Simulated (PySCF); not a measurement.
# diboron tetrafluoride (B2F4): electronic excitations at several levels of theory, part 2 of 2

PySCF 2.14.0. Atoms count from 0.

## (10) Excited states and response: PBE0/def2-TZVPD

What the job is given:

```
{"job": {"kind": "uv", "xc": "PBE0", "basis": "def2-TZVPD"}, "charge": 0, "multiplicity": 1}
F     -0.698876    -1.502221     0.964731
B     -0.713983    -0.442346     0.180954
F     -1.885111    -0.082314    -0.305059
B      0.722786     0.431652    -0.193237
F      1.145622     1.428317     0.558995
F      1.451284     0.137649    -1.251313
```

With the program's defaults for keys left out, this is: TDDFT PBE0/def2-TZVPD, vertical, gas phase, core orbitals frozen in the response.

Standard output:

```text
coarse grid: 6520 points
cycle   1  E = -448.9306939215  dE =  7.083e-01  |g| = 8.676e-01  |ddm| = 2.303e+00
cycle   2  E = -448.7685300907  dE =  1.622e-01  |g| = 1.382e+00  |ddm| = 1.037e+00
cycle   3  E = -449.0468092925  dE = -2.783e-01  |g| = 1.431e-02  |ddm| = 5.987e-01
cycle   4  E = -449.0468513554  dE = -4.206e-05  |g| = 5.237e-03  |ddm| = 3.305e-02
cycle   5  E = -449.0468558502  dE = -4.495e-06  |g| = 5.390e-04  |ddm| = 5.128e-03
final grid: 68832 points
cycle   6  E = -449.0538593199  dE = -1.829e-04  |g| = 5.656e-03  |ddm| = 8.474e-02
cycle   7  E = -449.0538567229  dE =  2.597e-06  |g| = 6.856e-03  |ddm| = 6.371e-03
cycle   8  E = -449.0538628347  dE = -6.112e-06  |g| = 7.973e-04  |ddm| = 2.981e-03
cycle   9  E = -449.0538629360  dE = -1.013e-07  |g| = 1.840e-04  |ddm| = 5.888e-04
cycle  10  E = -449.0538629406  dE = -4.616e-09  |g| = 8.263e-05  |ddm| = 1.298e-04
cycle  11  E = -449.0538629416  dE = -1.009e-09  |g| = 8.458e-06  |ddm| = 4.114e-05
cycle  12  E = -449.0538629416  dE = -1.091e-11  |g| = 5.614e-07  |ddm| = 6.198e-06
converged SCF energy = -449.0538629416

Static polarisability (au): isotropic 28.255, principal 26.933 27.088 30.744

Singlet excitations
state   eV       nm        f      main configurations
  1   7.5107    165.1   0.04481   H->L 0.98
  2   7.5737    163.7   0.04483   H->L+1 0.97
  3   9.1353    135.7   0.00000   H->L+2 0.99
  4   9.4878    130.7   0.00000   H-1->L 0.54, H-2->L+1 0.38
  5   9.4950    130.6   0.00001   H-2->L 0.53, H-1->L+1 0.39
  6   9.6620    128.3   0.13181   H->L+3 0.97
  7  10.2082    121.5   0.00001   H-2->L+1 0.51, H-1->L 0.42
  8  10.3176    120.2   0.06396   H-1->L+1 0.49, H-2->L 0.42
  9  10.5804    117.2   0.02325   H-3->L 0.82
 10  10.6184    116.8   0.00560   H-3->L+1 0.53, H-4->L 0.46

Triplet excitations (Tamm-Dancoff, eV): 6.2311 6.3067 8.8556 9.2511
```

Wall time 45 s (1 thread of Arm Neoverse V1, shared host); peak memory 0.79 GiB.

This run: HOMO -10.07 eV, LUMO -0.95 eV; lowest singlet 7.51 eV.

## (11) Ultraviolet spectrum: PBE0/6-31+G*

Same as in step 10 but for these lines:

```diff
@@ -1,2 +1,2 @@
-{"job": {"kind": "uv", "xc": "PBE0", "basis": "def2-TZVPD"}, "charge": 0, "multiplicity": 1}
+{"job": {"kind": "uv", "xc": "PBE0", "basis": "6-31+G*"}, "charge": 0, "multiplicity": 1}
 F     -0.698876    -1.502221     0.964731
```

Method: TDDFT PBE0/6-31+G*, vertical, gas phase, core orbitals frozen in the response.

Standard output:

```text
coarse grid: 6520 points
cycle   1  E = -448.7641278870  dE =  6.993e-01  |g| = 7.538e-01  |ddm| = 2.375e+00
cycle   2  E = -448.6415275904  dE =  1.226e-01  |g| = 1.169e+00  |ddm| = 1.200e+00
cycle   3  E = -448.8608791129  dE = -2.194e-01  |g| = 1.645e-02  |ddm| = 7.076e-01
cycle   4  E = -448.8609324998  dE = -5.339e-05  |g| = 4.842e-03  |ddm| = 2.235e-02
cycle   5  E = -448.8609370175  dE = -4.518e-06  |g| = 6.871e-04  |ddm| = 4.044e-03
final grid: 68832 points
cycle   6  E = -448.8692598164  dE = -3.897e-05  |g| = 1.702e-03  |ddm| = 2.745e-02
cycle   7  E = -448.8692600509  dE = -2.345e-07  |g| = 1.593e-03  |ddm| = 3.149e-03
cycle   8  E = -448.8692605064  dE = -4.555e-07  |g| = 5.038e-04  |ddm| = 1.470e-03
cycle   9  E = -448.8692605441  dE = -3.774e-08  |g| = 6.929e-05  |ddm| = 2.963e-04
cycle  10  E = -448.8692605448  dE = -6.556e-10  |g| = 3.832e-05  |ddm| = 6.441e-05
cycle  11  E = -448.8692605450  dE = -2.244e-10  |g| = 6.334e-06  |ddm| = 2.416e-05
converged SCF energy = -448.8692605450

Static polarisability (au): isotropic 25.607, principal 24.444 24.640 27.738

Singlet excitations
state   eV       nm        f      main configurations
  1   7.5513    164.2   0.04827   H->L 0.97
  2   7.6133    162.9   0.04827   H->L+1 0.97
  3   9.2562    133.9   0.00000   H->L+2 0.99
  4   9.4909    130.6   0.00000   H-1->L 0.54, H-2->L+1 0.38
  5   9.4985    130.5   0.00002   H-2->L 0.53, H-1->L+1 0.39
  6   9.7825    126.7   0.14678   H->L+3 0.97
  7  10.2185    121.3   0.00001   H-2->L+1 0.51, H-1->L 0.42
  8  10.3288    120.0   0.06674   H-1->L+1 0.49, H-2->L 0.42
  9  10.4295    118.9   0.00430   H->L+4 0.97
 10  10.4329    118.8   0.00362   H->L+5 0.96

Triplet excitations (Tamm-Dancoff, eV): 6.2826 6.3570 8.9525 9.2527
```

Wall time 13 s (1 thread of Arm Neoverse V1, shared host); peak memory 0.47 GiB.

Key values: HOMO -10.13 eV, LUMO -1.01 eV; lowest singlet 7.55 eV.

## (12) Side by side: electronic excitations

Excitations and ground-state properties, with basis size and wall time:

```tsv
run	lowest singlet (eV)	brightest (eV)	f	gap (eV)	α (Å³)	μ (D)	functions	time
wB97X-D/def2-SVPD	7.76	10.49	0.153	13.12	4.08	0.01	132	23 s
LC-wPBE/def2-SVPD	7.75	10.75	0.187	14.47	4.10	0.01	132	24 s
PBE0/6-31G*	7.57	7.57	0.047	9.20	3.19	0.01	84	5.3 s
PBE0/def2-SVP	7.55	7.55	0.050	9.15	3.14	0.01	84	5.3 s
PBE0/def2-TZVP	7.52	10.44	0.262	9.13	3.86	0.01	186	34 s
PBE0/aug-cc-pVDZ	7.50	9.58	0.119	9.08	4.11	0.01	138	21 s
PBE0/aug-cc-pVTZ	7.50	9.54	0.111	9.10	4.18	0.01	276	56 s
PBE0/def2-TZVPD	7.51	9.66	0.132	9.11	4.19	0.01	234	45 s
PBE0/6-31+G*	7.55	9.78	0.147	9.13	3.79	0.01	108	13 s
```

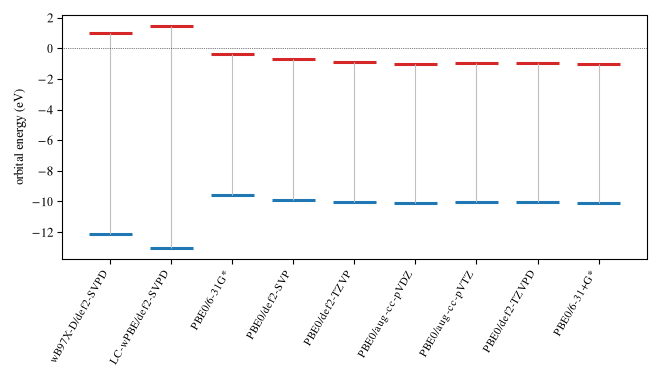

HOMO (blue) and LUMO (red) run by run.

## (13) What came out

What follows sums up all 2 parts.

| quantity | value |
| --- | --- |
| point group | D2d |
| rotational constants (main isotopes) | 5.28, 2.05, 2.03 GHz |
| lowest singlet (wB97X-D/def2-SVPD) | 7.76 eV (160 nm), f = 0.045 |
| brightest single state of those computed | state 6, 10.49 eV, f = 0.153 |
| lowest triplet | 6.60 eV |
| vertical ionisation energy (ΔSCF) | 13.01 eV |
| range of the lowest singlet | 7.50 to 7.76 eV |

**Reading.** Single values in the summary come from the first run of each kind that ended normally (wB97X-D/def2-SVPD), which need not be the best level. Relaxing lowered the energy by 0.074 eV in 7 steps; the close pair that moved most is B1–B3, from 1.757 to 1.723 Å. No frequency check was run at this level, so the end point may be a saddle. The lowest singlet, at 7.76 eV, is HOMO→LUMO 0.97 and is weak; of the 10 states computed, the strongest absorption comes from states 8 to 10 together at 11.01 eV (the last computed, so partners may be missing). The lowest triplet lies 1.16 eV below the lowest singlet (triplets in Tamm-Dancoff, singlets in full TDDFT). The orbital energy would give 12.15 eV for ionisation, ΔSCF gives 13.01 eV. The lowest singlet runs from 7.50 eV (PBE0/aug-cc-pVDZ) to 7.76 eV (wB97X-D/def2-SVPD), while the orbital gap spans 9.08 to 14.47 eV. The lowest state need not be the same one in every run. The runs solved for a few states only, so the brightest column depends on that window.
